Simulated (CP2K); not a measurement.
# C 1s spectrum of fluoroethane

The C K edge of one free molecule of fluoroethane (C₂H₅F), computed by linear-response time-dependent DFT in CP2K (PBE with 45 % exact exchange, aug-cc-pVDZ basis) at a relaxed geometry; the core level is corrected by the GW2X method. Each line is drawn as a Gaussian of 0.4 eV full width. Dashed lines mark the ionisation thresholds.

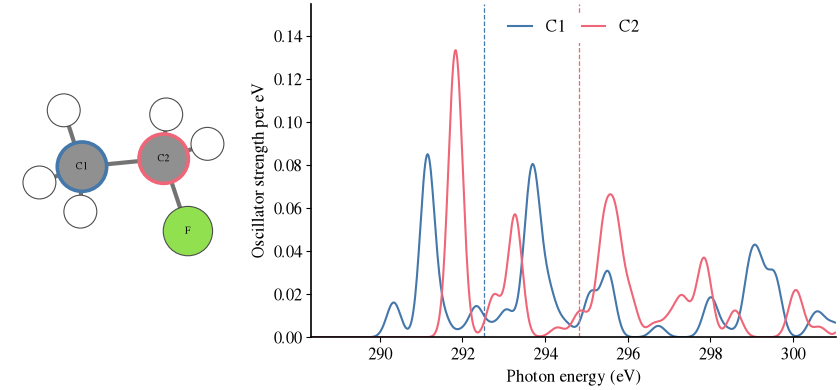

## Exercises

1. Which C atom has its first maximum at the lowest photon energy?
2. How far apart are the first maxima of C1 and C2?

## Answers

1. C1 (bonded to C and three H), at 290.3 eV.
2. 1.5 eV.

The level of C2 is the deepest: its ionisation energy, 294.8 eV, exceeds that of C1 by 2.3 eV. C 1s lines computed in this way lie anywhere from about right to 2.5 eV too high, depending on the molecule; vibrations are left out. Past the threshold the finite basis replaces the continuum by separate lines, which shouldn't be read one by one.

Run time: 15 s on 2 threads of Arm Neoverse V1, shared host (CP2K, core-level spectrum, PBEh(45%), all-electron, C2H5F, 8 atoms, basis aug-cc-pVDZ).
